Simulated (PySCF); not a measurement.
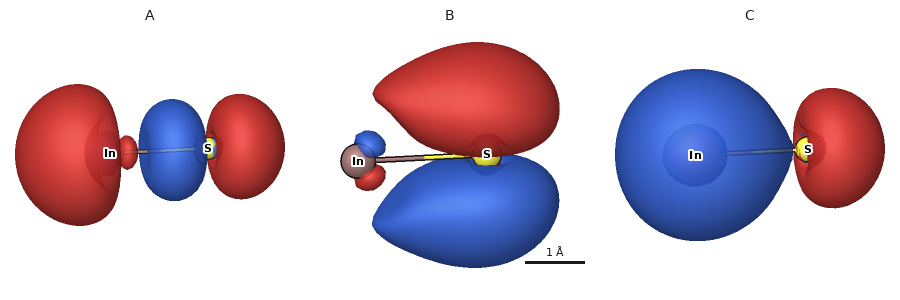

*InS (doublet). Three frontier β-spin orbitals, each drawn at the value that holds 80 % of its norm (red and blue are the two phases), in no order; of a degenerate pair one member is drawn.*

Core potentials replace the inner electrons of In.

These are results of PBE0/cc-pVTZ(-PP), non-relativistic Hamiltonian with scalar-relativistic core potentials where named, at a bond length of 2.282 Å in PySCF 2.14.0, not measurements.

Name the orbitals and rank them from lowest to highest energy.

Orbital C: σ, occupied in this spin, −9.66 eV; shared between the atoms (In 65 %, S 35 %).
Orbital B: π, occupied in this spin, −6.70 eV; mainly on S (85 %).
Orbital A: σ, empty in this spin, −4.32 eV; shared between the atoms (In 55 %, S 45 %).
